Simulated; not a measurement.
Run report: MnO, single-point calculation

- system: MnO (R-3m, 4 atoms in the cell)
- method: DFT PBE+U, scalar-relativistic, plane waves, PAW, Ueff = 3.9 eV on Mn d, spin-polarised

Figures and captions count atoms from 1; the log counts them from 0 in places.

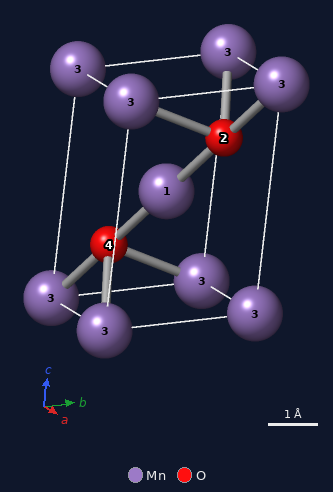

Figure 1. The structure as given in the input (ball-and-stick view of the reduced cell, seen slightly off an axis; atoms are numbered from 1 in the order of the input).

The input
```yaml
crystal:
  lattice:
    - [1.6046241081, -0.9264301572, 5.1408532751]
    - [0.0, 1.852860325, 5.1408532732]
    - [-1.6046241081, -0.9264301572, 5.1408532751]
  atoms:
    - { symbol: Mn, position: [0.5, 0.5, -0.5], spin: 4.7 }
    - { symbol: O, position: [0.25, 0.25, 0.25] }
    - { symbol: Mn, position: [1.0, 1.0, 0.0], spin: -4.7 }
    - { symbol: O, position: [0.75, 0.75, 0.75] }
basis:
  ecutwfc: 420
  ecutrho_ratio: 4
kpoints:
  mp_grid: { grid: [8, 8, 8] }
  band_path: { path: [VBM, CBM], npoints: 2 }
hamiltonian:
  xc: pbe
  hubbard: { sites: [{ species: Mn, l: d, u_eff: 3.9 }] }
scf:
  occupations: { method: gaussian, width: 0.05 }
  lower_state_search: "off"
output:
  forces: true
  stress: true
  eigenvalues: true
  populations: true
  hubbard: { sites: [{ species: Mn, l: d }] }
magnetization:
  spin_polarized: true
checkpoint:
  read: start.run
  write: ck
  compress: false
  write_wavefunctions: false
  write_every: 100000
```

Machine: 2 threads of Intel Xeon (Granite Rapids), 64 GiB of memory available, shared host.

Launched with:
```bash
dft run input.yaml --threads 2 --pin off --max-ram 5120MiB --backend cpu --events-out ev --progress --plain --runs-dir out
```

Log
```
basis.fft_grid_basis auto: the FFT boxes are laid along the combinations [[1, 0, -1], [0, 1, -1], [0, 0, 1]] of the cell's own vectors, 3.209, 3.209 and 5.465 Å long. The dense box has 24×24×40 points. Along the cell's own vectors, as sized, it would have 40×40×40, 2.78 times as many. Of the 12 symmetry operations that the crystal satisfies within crystal.symmetry.tolerance (time reversal apart; of a slab, those that keep its plane) the dense box along the cell's own vectors carries 12, and the one as laid loses 8 of those. basis.fft_grid_basis: typed keeps the cell's own vectors: state it where this run's energies or levels are differenced outside the engine with another run's, or held beside a run that keeps those vectors.
Mn: projections on atomic orbitals take those of the free atom [Ne] 3s2 3p6 3d5 4s2, of charge +0.00 (hamiltonian.pseudopotentials.projection_atoms); the dataset's partial waves leave at most 9.0e-7 of an orbital's norm unspanned inside its sphere
O: projections on atomic orbitals take those of the free atom [He] 2s2 2p4, of charge +0.00 (hamiltonian.pseudopotentials.projection_atoms); the dataset's partial waves leave at most 1.9e-8 of an orbital's norm unspanned inside its sphere
Engine: dft, x86_64-unknown-linux-gnu
Pseudopotentials: kind: paw
Pseudopotential: Mn, paw, valence charge 15, recommended cutoff 420 eV (normal), Mn.paw
Pseudopotential: O, paw, valence charge 6, recommended cutoff 420 eV (normal), O.paw
Functional definition: PBE
  parameter kappa = 0.804
  parameter beta = 0.06672455060314922
  exchange = pbe_x(kappa = kappa, mu = beta*pi^2/3)
  correlation = pbe_c(beta = beta)
Crystal: 4 atoms, lattice volume = 45.853 Å³
Basis set: ecut = 420 eV, 911 PW (Γ), FFT grids on a1−a3, a2−a3, a3, exchange–correlation on 48×48×80 points (8 copies of the dense FFT grid, shifted against one another)
Bands: 31, of which v1, the nominal top of the filled ones, is band 21 counted from 1 (20 counted from 0)
Symmetry: 12 space group operations
Space group: R-3m (ITA 166), of the structure as read, at distance tolerance 3.6e-5 Å
Magnetic group: BNS 166.102 (UNI 1332), of the structure as read, at distance tolerance 3.6e-5 Å
k-points: 65 of 512
Non-local potential: Mn, projectors of the file, l = 0: 3, l = 1: 2, l = 2: 3, l = 3: 1
Non-local potential: O, projectors of the file, l = 0: 2, l = 1: 2, l = 2: 1
PAW form: soft (Blöchl's): semilocal exchange-correlation on the pseudo side does not see the compensation charge
PAW one-centre angular grid: Mn, 590 points (default); XC on 64 Gauss nodes
PAW one-centre angular grid: O, 110 points (default); XC on 64 Gauss nodes
Initial density: read from a saved state, or passed on in memory by an earlier SCF of this step, an earlier step, the calling program or the single point that the run made first
Starting moments: Σ|m| = 9.4 μB on 2 of 4 sites; this step starts from the density that it was given
Initial wavefunctions: pseudopotential atomic-orbital guess
Functional: x = pbe(κ = 0.804, μ = 0.2195149727645171), c = pbe(β = 0.06672455060314922)
the translation (0.5, 0.5, 0.5) carries every atom to within crystal.symmetry.tolerance of an atom of its element with the starting moment reversed, but both spin channels are solved: the run starts from a saved state that isn't shown to keep it, or this solve from the single point that its walk made first
iter 1 solved again at ethr=2.13e-9 eV; its pass at ethr=3.10e-3 eV (dr2=8.95e-7 eV) is discarded
SCF iter   1: F=—  HF=-8931.263525 eV  |F-HF|=—  |Δ(HF+E_count)|=         —  Δρ=7.81e-8 (↑7.81e-8 ↓7.66e-8)  dr2=3.20e-12  dr2_m=9.75e-13  M=0.000 μB ∫|m|=9.498 μB  β_m=0.30  ethr=2.13e-9  ⟨swp⟩=3.3  Hψ=25912  notcnv=0
eigensolver tolerance schedule: the retry pair's looser diagonalisation over-reported the residual by 279813.41 of it (diagonalisation noise at 0.24 of the residual, at the tolerance the schedule requests for it); recorded, not acted on — ethr = c·dr2/N_el stays at c = 1.0e-1
preconditioner: auto → none  [insulator: Δε(μ)=1.595 eV  Ē_g=12.458 eV  σ=0.050 eV  W_gap=1.00  n_scr=16 (ndim 8)  ℏωp=28.0 eV  f_vac=0.000  D(μ)=0.00/eV (n_scr^D=0)  ε∞_Penn≈6.0]
SCF iter   2: F=-8931.263525 eV  HF=-8931.263525 eV  |F-HF|=0.00e0  |Δ(HF+E_count)|=  3.06e-10  Δρ=6.64e-8 (↑6.60e-8 ↓6.64e-8)  dr2=2.53e-12  dr2_m=5.69e-13  M=0.000 μB ∫|m|=9.498 μB  ethr=1.00e-12  ⟨swp⟩=4.5  Hψ=10528  notcnv=0
SCF 1 converged in 2 iterations: F = -8931.263525 eV  dr2 = 2.53e-12
  greatest PAW one-centre occupation: 1.004 electrons in one spin orbital (limit 2), on the Mn atom at site 2 (counted from 0), in its partial waves of l = 1
NSCF: frozen V_eff on 32 k-points
the translation (0.5, 0.5, 0.5) carries every atom to within crystal.symmetry.tolerance of an atom of its element with the starting moment reversed, but both spin channels are solved: the SCF whose density it solves on was not solved under it
NSCF: frozen V_eff on 32 k-points
the translation (0.5, 0.5, 0.5) carries every atom to within crystal.symmetry.tolerance of an atom of its element with the starting moment reversed, but both spin channels are solved: the SCF whose density it solves on was not solved under it
NSCF: frozen V_eff on 6 k-points
the translation (0.5, 0.5, 0.5) carries every atom to within crystal.symmetry.tolerance of an atom of its element with the starting moment reversed, but both spin channels are solved: the SCF whose density it solves on was not solved under it
NSCF: frozen V_eff on 6 k-points
the translation (0.5, 0.5, 0.5) carries every atom to within crystal.symmetry.tolerance of an atom of its element with the starting moment reversed, but both spin channels are solved: the SCF whose density it solves on was not solved under it
NSCF: frozen V_eff on 6 k-points
the translation (0.5, 0.5, 0.5) carries every atom to within crystal.symmetry.tolerance of an atom of its element with the starting moment reversed, but both spin channels are solved: the SCF whose density it solves on was not solved under it
NSCF: frozen V_eff on 6 k-points
the translation (0.5, 0.5, 0.5) carries every atom to within crystal.symmetry.tolerance of an atom of its element with the starting moment reversed, but both spin channels are solved: the SCF whose density it solves on was not solved under it
NSCF: frozen V_eff on 6 k-points
the translation (0.5, 0.5, 0.5) carries every atom to within crystal.symmetry.tolerance of an atom of its element with the starting moment reversed, but both spin channels are solved: the SCF whose density it solves on was not solved under it
NSCF: frozen V_eff on 3 k-points
the translation (0.5, 0.5, 0.5) carries every atom to within crystal.symmetry.tolerance of an atom of its element with the starting moment reversed, but both spin channels are solved: the SCF whose density it solves on was not solved under it
NSCF: frozen V_eff on 3 k-points
the translation (0.5, 0.5, 0.5) carries every atom to within crystal.symmetry.tolerance of an atom of its element with the starting moment reversed, but both spin channels are solved: the SCF whose density it solves on was not solved under it
SCF converged after 2 iterations
Magnetization: 0.0000 μB (21.0000 up, 21.0000 down)
Absolute magnetization: 9.4989 μB (∫|ρ↑−ρ↓|, with the PAW one-centre terms)
Spin contamination: 4.9400 ħ² per cell (⟨S²⟩ above its minimum at these occupations)
Per-site moments (μB) at R_I (Å): [(4.272570954200922, 0.9301728332971392), (5.03154579182846e-10, 0.9301728332971392), (-4.27257095414085, 0.9301728332971387), (5.031552958063123e-10, 0.9301728332971387)]
Free energy (F): -8931.263525 eV
Harris-Foulkes:  -8931.263525 eV  (|F-HF|=0.00e0)
Internal energy: -8931.263525 eV  (E = F + TS)
E sigma→0 (E₀):  -8931.263525 eV
Fermi energy:    11.840662 eV
--- Per-component energies (eV) ---
  E_band       = -542.393620
  E_kinetic    = 944.652326
  E_local      = -4558.431899  (includes V_loc(G=0)·N_el)
  E_nonlocal   = 606.171809
  E_hartree    = 1823.268532
  E_xc         = -368.354813
  E_vxc        = -470.430565  (∫ρ·V_xc dr)
  E_hubbard    = 1.090072  (on-site DFT+U / exact-exchange correction)
  E_vhub       = -18.320008  (the Hubbard potential's part of the band-sum identity)
  E_paw        = -2932.224800  (= ΣΔE_a)
  E_vpaw       = -692.577162  (= ΣTr[D̂ρ^β])
  E_aug_tail   = 0.004814  (compensation charges beyond the density's cutoff)
  E_ewald      = -4447.439567
  E_smearing   = -0.000000  (= −TS)
  E_closure    = 0.000000  (closes the sum)
  Σ components = -8931.263525   (vs F -8931.263525, Δ=0.00e0)
--- Forces (eV/Å), atoms counted from 1 ---
  atom   1  Mn     0.00000000    -0.00000000     0.00000000
  atom   2  O      0.00000000    -0.00000000    -0.00000000
  atom   3  Mn     0.00000000    -0.00000000    -0.00000000
  atom   4  O     -0.00000000     0.00000000     0.00000000
  max |Σ_I F_I| component: 2.21e-24 eV/Å
--- Stress (GPa, compression-positive) ---
        0.000020       0.000000      -0.000000
        0.000000       0.000020      -0.000000
       -0.000000      -0.000000      -0.003003
  P = ⅓ Tr σ = -0.0010 GPa (-0.010 kbar)
--- Band table (eV; the first three rows and the last of 130) ---
  k-point 0 ↑: bands = ["-69.2610", "-64.2436", "-38.0362", "-37.9960", "-37.9960", "-33.1139", "-33.0725", "-33.0725", "-6.8055", "-5.8600", "4.9354", "6.3477", "6.3477", "7.7250", "7.7250", "8.4501", "9.5141", "9.5141", "9.6272", "10.4485", "10.4485", "12.6376", "15.7978", "15.8368", "15.8368", "16.4631", "16.7110", "16.7110", "21.1822", "24.5526", "24.5526"]
  k-point 1 ↑: bands = ["-69.2605", "-64.2431", "-38.0353", "-38.0013", "-37.9973", "-33.1130", "-33.0793", "-33.0741", "-6.6963", "-5.8628", "5.1540", "6.3164", "6.4255", "7.4735", "7.6178", "8.3186", "8.9263", "9.3353", "9.4959", "10.4722", "10.5757", "13.5442", "15.6295", "15.8385", "15.9337", "16.4022", "16.7113", "17.6085", "21.0733", "23.5004", "24.8550"]
  k-point 2 ↑: bands = ["-69.2595", "-64.2417", "-38.0333", "-38.0141", "-38.0005", "-33.1106", "-33.0958", "-33.0781", "-6.4243", "-5.8624", "5.6170", "6.3231", "6.5454", "6.5713", "7.5336", "8.0789", "8.3958", "9.0771", "9.2956", "10.4751", "10.5798", "14.8650", "15.4241", "16.0745", "16.1841", "16.7223", "16.7954", "19.1779", "20.8222", "21.8166", "23.9707"]
  k-point 64 ↓: bands = ["-69.2614", "-64.2432", "-38.0359", "-37.9959", "-37.9959", "-33.1145", "-33.0726", "-33.0726", "-6.3816", "-6.3394", "5.9105", "6.4691", "6.4691", "7.3798", "7.7432", "7.7432", "8.7571", "8.8820", "8.8820", "11.0426", "11.0426", "14.9498", "15.0335", "15.7789", "15.7789", "15.9854", "16.5358", "16.5358", "23.0345", "23.5194", "26.3903"]
Occupation matrices written to [file]
--- Löwdin populations: 4 sites ---
  site symbol       q [e]    m [muB]
     0     Mn     13.7556     4.7107
     1      O      7.1174     0.0000
     2     Mn     13.7556    -4.7107
     3      O      7.1174     0.0000
  spilling = 0.006048 (of n_electrons = 42.000000)
--- Occupation matrices: 2 shells (run DFT+U table (all-electron-ortho-atomic); ε = 1.88e-5) ---
  Mn0 d_3D: site group D3d (-3m)
  Mn0 d_3D up     Tr n = 4.9783  λ = 0.994 0.994 0.997 0.997 0.997  [2× xz 0.30 (Eg 0.99) Eg(1.00) | z2 1.00 (T2g 1.00) A1g(1.00) | 2× x2-y2 0.30 (T2g 0.99) Eg(1.00)]
  Mn0 d_3D dn     Tr n = 0.2781  λ = 0.030 0.031 0.031 0.093 0.093  [z2 1.00 (T2g 1.00) A1g(1.00) | 2× x2-y2 0.32 (T2g 1.00) Eg(1.00) | 2× xz 0.32 (Eg 1.00) Eg(1.00)]
  Mn2 d_3D: site group D3d (-3m)
  Mn2 d_3D up     Tr n = 0.2781  λ = 0.030 0.031 0.031 0.093 0.093  [z2 1.00 (T2g 1.00) A1g(1.00) | 2× x2-y2 0.32 (T2g 1.00) Eg(1.00) | 2× xz 0.32 (Eg 1.00) Eg(1.00)]
  Mn2 d_3D dn     Tr n = 4.9783  λ = 0.994 0.994 0.997 0.997 0.997  [2× xz 0.30 (Eg 0.99) Eg(1.00) | z2 1.00 (T2g 1.00) A1g(1.00) | 2× x2-y2 0.30 (T2g 0.99) Eg(1.00)]
  Tr n, λ and their labels are of the run-group-symmetrised matrices; stabiliser: 24 of 48 elements of G0×{1,Θ} (closed), max defect 1.4e-9 at τ = 4.0e-6
```

File populations.tsv
```
# site	symbol	l	j	q_up	q_dn
# orbitals = lowdin
# n_electrons = 42.000000
# spilling = 0.006048
# projection_atom_Mn: [Ne] 3s2 3p6 3d5 4s2
# projection_atom_O: [He] 2s2 2p4
0	Mn	0_3S	-	0.999724	0.999772
0	Mn	0_4S	-	0.254658	0.224073
0	Mn	1_3P	-	2.998840	2.998605
0	Mn	2_3D	-	4.979927	0.299959
1	O	0_2S	-	0.930689	0.930689
1	O	1_2P	-	2.628032	2.628032
2	Mn	0_3S	-	0.999772	0.999724
2	Mn	0_4S	-	0.224073	0.254658
2	Mn	1_3P	-	2.998605	2.998840
2	Mn	2_3D	-	0.299959	4.979927
3	O	0_2S	-	0.930689	0.930689
3	O	1_2P	-	2.628032	2.628032
```

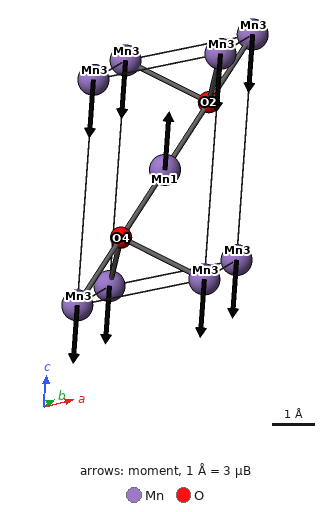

Figure 2. Magnetic moments of the sites as black arrows (ball-and-stick view of the reduced cell, seen slightly off an axis; atoms are numbered from 1 in the order of the input); small moments hardly show. The run is collinear, so the axis drawn is arbitrary. Site moments: Mn1 (4.27 μB); Mn3 (−4.27 μB). They are counted near the atoms and needn't add up to the moment of the cell.

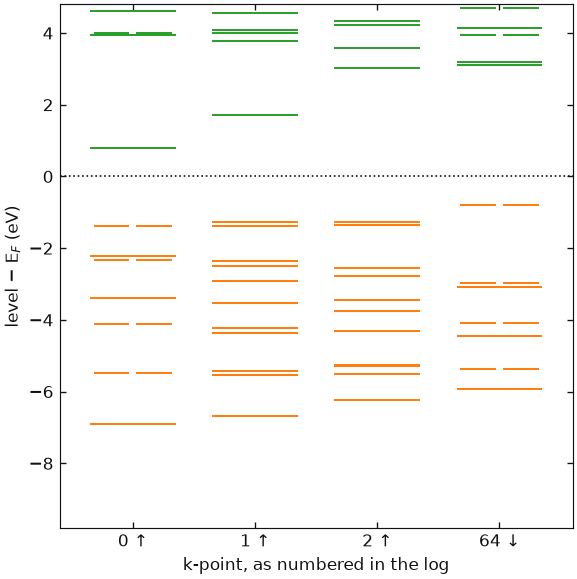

Figure 3. Kohn–Sham levels near the Fermi level (dotted) at the few k-points that the log prints; levels within 0.02 eV of each other stand side by side. Among these points the highest filled and lowest empty levels are 1.60 eV apart, which is the gap on the mesh.

Key numbers

| quantity | value |
| --- | --- |
| outcome | converged |
| space group (tolerance 0.01 Å) | R-3m (166) |
| electrons treated | 42 |
| free energy | −8931.2635 eV |
| Fermi energy | 11.841 eV |
| gap on the k-point mesh | 1.59 eV |
| gap on the band path | 1.59 eV |
| net moment of the cell | 0.00 μB |
| integrated absolute moment | 9.50 μB |
| pressure | 0.00 GPa |
| largest force (length of the vector) | under 0.001 eV/Å |
| wall time | 5 s (CPU time 9 s) |
| peak memory | 0.54 GiB |

Remarks

The program warns: the state was not tested for a lower one.
